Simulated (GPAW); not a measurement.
Run report: BSiH4, property calculation

System: BSiH4, multiplicity 2.
Method: HSE06/plane waves, UKS, scalar-relativistic datasets (GPAW 26.7.0).

The geometry comes from this level: GFN2-xTB.

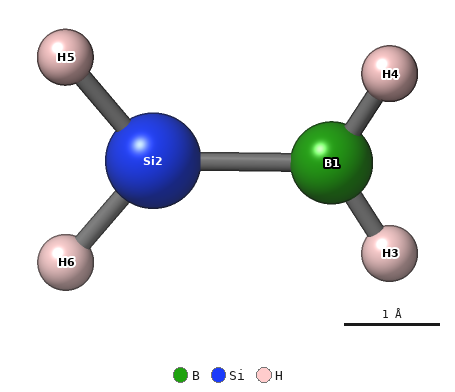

**Figure 1.** The structure as given in the input (ball-and-stick view, seen at a tilt; atoms are numbered from 1 in the order of the input). Bond lengths as drawn: B–H 1.18 Å, B–Si 1.88 Å and H–Si 1.47 Å.

## Input (calc.py)
```python
import numpy as np
from ase import Atoms
from ase.units import Debye
from gpaw import GPAW, PW

system = Atoms(['B', 'Si', 'H', 'H', 'H', 'H'],
    positions=[[ -0.003690,  -1.037180,   0.114670],
               [  0.004430,   0.829590,  -0.091960],
               [ -0.730970,  -1.564260,   0.876300],
               [  0.717450,  -1.725110,  -0.512520],
               [  0.828120,   1.658960,  -0.988060],
               [ -0.815330,   1.838000,   0.601560]])
system.center(vacuum=4.5)
system.set_initial_magnetic_moments([0.5, 0.5, 0.0, 0.0, 0.0, 0.0])

calculator = GPAW(mode=PW(500),
                  xc='HSE06',
                  occupations={'name': 'fermi-dirac', 'width': 0.01, 'fixmagmom': True},
                  maxiter=100,
                  symmetry='off',
                  txt='-')
system.calc = calculator

energy = system.get_potential_energy()
print(f'Energy: {energy:.5f} eV')
forces = system.get_forces()
print('Forces (eV/Ang)')
for symbol, f in zip(system.symbols, forces):
    print(f'{symbol:2} {f[0]:9.4f} {f[1]:9.4f} {f[2]:9.4f}')
dipole = system.get_dipole_moment() / Debye
print(f'Dipole = {np.linalg.norm(dipole):.3f} D')
print('Moments:', system.get_magnetic_moments().round(3))
```

Run on 1 thread of Arm Neoverse V2, 24 GiB of memory available, shared host.

Launched with:
```bash
python3 calc.py
```

## What the program printed
```
__  _  _
 | _ |_)|_||  |
 |__||  | ||/\| - 26.7.0

units:  Angstrom and eV
cores:  1
OpenMP: False

Versions:
  Python: 3.12.14
  ASE:    3.29.0
  Numpy:  2.5.5
  Scipy:  1.18.1
  Libxc:  7.0.0

        _gpaw.cpython-312-aarch64-linux-gnu.so

Input parameters:
  mode=PW(ecut=500.0),
  maxiter=100,
  occupations=Occupations(name='fermi-dirac', width=0.01, fixmagmom=True),
  symmetry=Symmetry(point_group=False, time_reversal=False),
  xc=XC(name='HSE06')

Diagonalizing LCAO Hamiltonian
Converting LCAO to pw mode
         .-------------------------.
        /|                         |
       / |                         |
      /  |                         |
     /   |                         |
    /    |                         |
   /     |                         |
  /      |                         |
 *       |                         |
 |       |       H                 |
 |       |     H  Si               |
 |       |       B   H             |
 |       |         H               |
 |       .-------------------------.
 |      /                         /
 |     /                         /
 |    /                         /
 |   /                         /
 |  /                         /
 | /                         /
 |/                         /
 *-------------------------*

Atoms  # Å, Bohr magnetons
|   | symbol |        x |        y |        z |    initial magnetic moments |
|---|--------|----------|----------|----------|-----------------------------|
| 0 |      B | 5.311640 | 5.187930 | 5.602730 | ( 0.0000,  0.0000,  0.5000) |
| 1 |     Si | 5.319760 | 7.054700 | 5.396100 | ( 0.0000,  0.0000,  0.5000) |
| 2 |      H | 4.584360 | 4.660850 | 6.364360 | ( 0.0000,  0.0000,  0.0000) |
| 3 |      H | 6.032780 | 4.500000 | 4.975540 | ( 0.0000,  0.0000,  0.0000) |
| 4 |      H | 6.143450 | 7.884070 | 4.500000 | ( 0.0000,  0.0000,  0.0000) |
| 5 |      H | 4.500000 | 8.063110 | 6.089620 | ( 0.0000,  0.0000,  0.0000) |

Unit cell  # Å
| periodic |         x |         y |         z |   lengths |    angles |
|----------|-----------|-----------|-----------|-----------|-----------|
|       no | 10.643450 |  0.000000 |  0.000000 | 10.643450 | 90.000000 |
|       no |  0.000000 | 12.563110 |  0.000000 | 12.563110 | 90.000000 |
|       no |  0.000000 |  0.000000 | 10.864360 | 10.864360 | 90.000000 |

Number of symmetries: 1
Symmetry operations  # r_c * U_cc + t_c -> r_c
|   | kind |            matrix            |
|---|------|------------------------------|
| 0 |  E   |  1, 0, 0,  0, 1, 0,  0, 0, 1 |

BZ-sampling:
  Number of BZ points: 1
  Number of IBZ points: 1

  Monkhorst-Pack size: [1, 1, 1]
  Monkhorst-Pack shift: [0, 0, 0]

K-points  # in reciprocal-cell coordinates
|   |                                coordinates |     weight |
|---|--------------------------------------------|------------|
| 0 | (  0.00000000,   0.00000000,   0.00000000) | 1.00000000 |

Plane wave coefficients: 18447
Cutoff: 500.0 eV

Spin-components: 2 (collinear spins)
Bands:           12
Projectors:      22
Spin-degeneracy: 1
Datatype:        float64

  Storage: CPU
  Wave functions: 7_083_648 bytes (7_083_648 per core)
  Projectors: 8_264_256 bytes (8_264_256 per core)

Parallelization:
  kpt:    1
  domain: 1
  band:   1

Density:
  Valence electrons: 11.0
  Components: 2
  Grid points: [56 70 60]
  Charge: 0.0  # |e|

Potential:
  Grid points: [56 70 60]

species:
  B:
    name:    Boron
    Z:       5.0
    valence: 3
    core:    2
    charge:  0.0  # [|e|]
    file:    B.PBE.gz
    compensation charges:
      type: gauss
      rc: 0.20  # [Å]
      lmax: 2
    cutoffs:
      filter: 1.14  # [Å]
      core: 1.38  # [Å]
    projectors
    | kind |    occ | energy [eV] | rcut [Å] |
    |------|--------|-------------|----------|
    |   2s |  2.000 |      -9.443 |    0.635 |
    |   2p |  1.000 |      -3.606 |    0.635 |
    |    s |        |      17.768 |    0.635 |
    |    p |        |      23.605 |    0.635 |
    |    d |        |       0.000 |    0.635 |

    Using partial waves for B as LCAO basis

  Si:
    name:    Silicon
    Z:       14.0
    valence: 4
    core:    10
    charge:  0.0  # [|e|]
    file:    Si.PBE.gz
    compensation charges:
      type: gauss
      rc: 0.33  # [Å]
      lmax: 2
    cutoffs:
      filter: 1.86  # [Å]
      core: 2.06  # [Å]
    projectors
    | kind |    occ | energy [eV] | rcut [Å] |
    |------|--------|-------------|----------|
    |   3s |  2.000 |     -10.812 |    1.058 |
    |   3p |  2.000 |      -4.081 |    1.058 |
    |    s |        |      16.399 |    1.058 |
    |    p |        |      23.130 |    1.058 |
    |    d |        |       0.000 |    1.058 |

    Using partial waves for Si as LCAO basis

  H:
    name:    Hydrogen
    Z:       1.0
    valence: 1
    core:    0
    charge:  0.0  # [|e|]
    file:    H.PBE.gz
    compensation charges:
      type: gauss
      rc: 0.15  # [Å]
      lmax: 2
    cutoffs:
      filter: 0.85  # [Å]
      core: 0.53  # [Å]
    projectors
    | kind |    occ | energy [eV] | rcut [Å] |
    |------|--------|-------------|----------|
    |   1s |  1.000 |      -6.494 |    0.476 |
    |    s |        |      20.717 |    0.476 |
    |    p |        |       0.000 |    0.476 |

    Using partial waves for H as LCAO basis

Reference energy: -8605.794466  # eV

eigensolver:
  PPCG
  Converge bands: occupied
  niter=2

density mixing:
  MSR1-Mixer
  Pratt-step length: 0.05
  Maximum mixing coefficient: 0.75
  Old densities: 10
  SVD Regularization: 0.005
  Good broyden scale: 1.0
  Trust region scale: 1.0
  Backstep threshold: 4.0
  History deletion threshold: 6.0
  Fourier metric: weight=20.0, sigma=0.015

occupation numbers:
  Fixed magnetic moment: 1.000
  Fermi-Dirac:
    width: 0.0100  # eV

poisson solver:
  ecut: 4000.0  # eV

xc functional:
  name: HYB_GGA_XC_HSE06 with 2 nearest neighbor stencil

Initialization done in: 1.406 s

convergence criteria:
- Maximum [total energy] change in last 3 cyles: 0.0005 eV / valence electron
- Maximum integral of absolute [dens]ity change: 0.0001 electrons / valence electron
- Maximum integral of absolute [eigenst]ate change: 4e-08 eV^2 / valence electron
maximum number of iterations: 100

IBZ(<points: 1, symmetries: 1>)
Occupied bands: 6
Transforming wave functions from IBZ to BZ: 0.009 seconds
Distributing wave functions and iFFT-ing to real space: 0.052 seconds
SCF iterations
|iter     |     time |      energy | eigst |  dens |  magmom |
|---------|----------|-------------|-------|-------|---------|
|iter:   1| 00:00:07 | -196.001860 | +0.86 |       |  +0.9883|
|iter:   2| 00:00:18 |  -32.548502 | -0.51 | -0.35 |  +0.9888|
|iter:   3| 00:00:28 |  -29.976061 | -0.54 | -0.38 |  +0.9968|
|iter:   4| 00:00:39 |  -29.789423 | -1.20 | -0.74 |  +0.9982|
|iter:   5| 00:00:50 |  -29.749707 | -1.74 | -1.01 |  +0.9989|
|iter:   6| 00:01:01 |  -29.758344 | -2.79 | -1.47 |  +0.9996|
|iter:   7| 00:01:11 |  -29.759588 | -3.32 | -1.87 |  +0.9999|
|iter:   8| 00:01:22 |  -29.759280c| -4.13 | -2.12 |  +1.0000|
|iter:   9| 00:01:33 |  -29.759261c| -4.33 | -2.44 |  +1.0000|
|iter:  10| 00:01:44 |  -29.759268c| -5.39 | -2.90 |  +1.0000|
|iter:  11| 00:01:55 |  -29.759264c| -6.00 | -3.23 |  +1.0000|
|iter:  12| 00:02:05 |  -29.759266c| -6.79 | -3.80 |  +1.0000|
|iter:  13| 00:02:16 |  -29.759265c| -7.57c| -3.96 |  +1.0000|
|iter:  14| 00:02:27 |  -29.759265c| -7.62c| -4.12c|  +1.0000|

Converged in 14 steps
SCF loop duration: 146.120 s (10.437 s/step)
Energy contributions relative to reference atoms: (reference = -8605.794466)

Energy contributions:
  Kinetic:          27.126381
  Coulomb:         -27.895402
  Zero:             -0.032504
  External:          0.000000
  Xc:              141.130395
  Entropy:          -0.000000
  Spinorbit:         0.000000
  Hybrid_Xc_Cc:      -149.542301
  Hybrid_Xc_Vc:        -2.488449
  Hybrid_Xc_Vv:       -18.057386
  ----------------------------
  Free energy:     -29.759265
  Extrapolated:    -29.759265

dipole moment: (0.001375, 0.200388, -0.022641)  # |e|*Ang

Total magnetic moment: (0.000000, 0.000000, 1.000000)

Local magnetic moments
|        x |        y |         z |
|----------|----------|-----------|
| 0.000000 | 0.000000 |  0.041701 |  # B    0
| 0.000000 | 0.000000 |  0.210927 |  # Si   1
| 0.000000 | 0.000000 | -0.003486 |  # H    2
| 0.000000 | 0.000000 | -0.003484 |  # H    3
| 0.000000 | 0.000000 | -0.006174 |  # H    4
| 0.000000 | 0.000000 | -0.006177 |  # H    5

Fermi levels: -5.188, -7.639
Eigenvalues  # (at kpt = [0.000, 0.000, 0.000])
| band index |      eig [eV] | occ [0-1] |      eig [eV] | occ [0-1] |
|------------|---------------|-----------|---------------|-----------|
|          0 |       -15.329 |     1.000 |       -14.712 |     1.000 |
|          1 |       -12.766 |     1.000 |       -12.521 |     1.000 |
|          2 |        -9.804 |     1.000 |        -9.719 |     1.000 |
|          3 |        -8.771 |     1.000 |        -8.745 |     1.000 |
|          4 |        -8.603 |     1.000 |        -8.375 |     1.000 |
|          5 |        -5.962 |     1.000 |        -3.553 |     0.000 |
|          6 |        -1.546 |     0.000 |        -0.478 |     0.000 |
|          7 |        -0.321 |     0.000 |        -0.166 |     0.000 |
|          8 |         0.148 |     0.000 |         0.454 |     0.000 |
|          9 |         0.642 |     0.000 |         0.720 |     0.000 |
|         10 |         0.803 |     0.000 |         0.922 |     0.000 |
|         11 |         0.825 |     0.000 |         1.144 |     0.000 |

Gap: 2.408 eV
Transition (v -> c):
  (s=0, k=0, n=5, [0.00, 0.00, 0.00]) -> (s=1, k=0, n=5, [0.00, 0.00, 0.00])
No difference between direct/indirect transitions
vacuum-level: 0.255  # V
Energy: -29.75927 eV

Forces  # eV/Ang
|        x |        y |        z |
|----------|----------|----------|
| -0.00089 | -0.54417 |  0.05669 |  # B    0
| -0.00383 |  0.94184 | -0.09813 |  # Si   1
| -0.29208 | -0.05128 |  0.29248 |  # H    2
|  0.29250 | -0.11830 | -0.27310 |  # H    3
|  0.31304 | -0.14827 | -0.28742 |  # H    4
| -0.30874 | -0.07930 |  0.30942 |  # H    5

Force computation time: 1.687  # s
Forces (eV/Ang)
B    -0.0009   -0.5442    0.0567
Si   -0.0038    0.9418   -0.0981
H    -0.2921   -0.0513    0.2925
H     0.2925   -0.1183   -0.2731
H     0.3130   -0.1483   -0.2874
H    -0.3087   -0.0793    0.3094
Dipole = 0.969 D
Moments: [ 0.042  0.211 -0.003 -0.003 -0.006 -0.006]
```

## Results in brief

```tsv
quantity	value
outcome	converged
energy relative to the program's reference atoms	−29.7593 eV
largest force	0.947 eV/Å
dipole moment	0.97 D
wall time	2.5 min
peak memory	0.79 GiB
```
